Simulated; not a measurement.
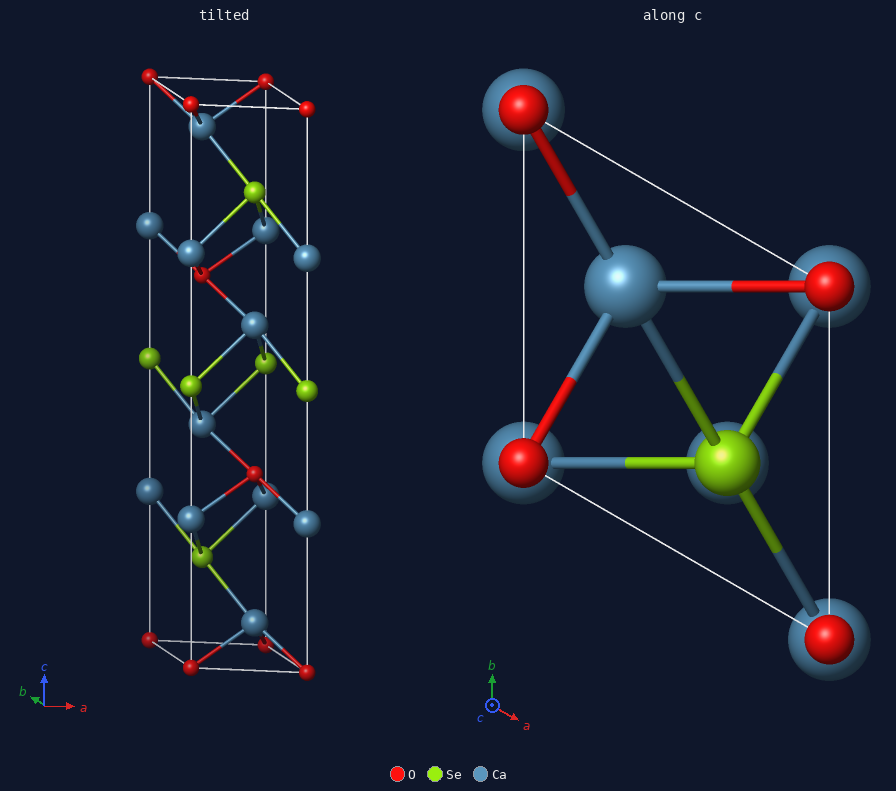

This ball-and-stick model is shown slightly off an axis and along the c axis. Atoms at the boundary of the conventional unit cell (the box) are drawn once for each face, edge or corner they touch.

Ca2SeO, space group R-3m (No. 166), a = 3.769 Å, b = 3.769 Å, c = 18.631 Å, α = 90.00°, β = 90.00°, γ = 120.00°. The cell started as a structure type filled with these elements by a generator (whether the compound takes this form wasn't checked). The cell was then strained or its atoms displaced on purpose. It was the input of a calculation with the program.

This one geometry was computed with an electronic-structure code (DFT, plane waves, PAW) at three levels of theory: r2SCAN, PBE and HSE06. It was relaxed with r2SCAN and then strained.

Q: How does the band gap change with the level of theory?

A: PBE: a gap of 1.71 eV, indirect; r2SCAN: a gap of 2.13 eV, indirect; HSE06: a gap of 2.72 eV, indirect.

Q: Collect the results in a table.

A:
| level | cutoff (eV) | k-mesh of the run's cell | gap (eV) | pressure (GPa) |
| --- | --- | --- | --- | --- |
| r2SCAN | 500 | 8×8×8 | 2.13 | 1.0 |
| PBE | 420 | 8×8×8 | 1.71 | 2.2 |
| HSE06 | 420 | 6×6×6 | 2.72 | 1.2 |

Gaps are taken on the k-mesh, the band path or extra points of each run.

Wall time of the runs with 4 atoms in the input: PBE single point, 1.1 s; r2SCAN single point, 2.5 s; HSE06 single point, 65 s. They ran on 4 threads (processor not recorded). Launch command: `dft run input.yaml --threads 4 --pin off --max-ram 3686MiB --backend cpu --events-out ev --progress --plain --runs-dir out`. The times give a sense of scale, and aren't a controlled comparison. The program was a development build.
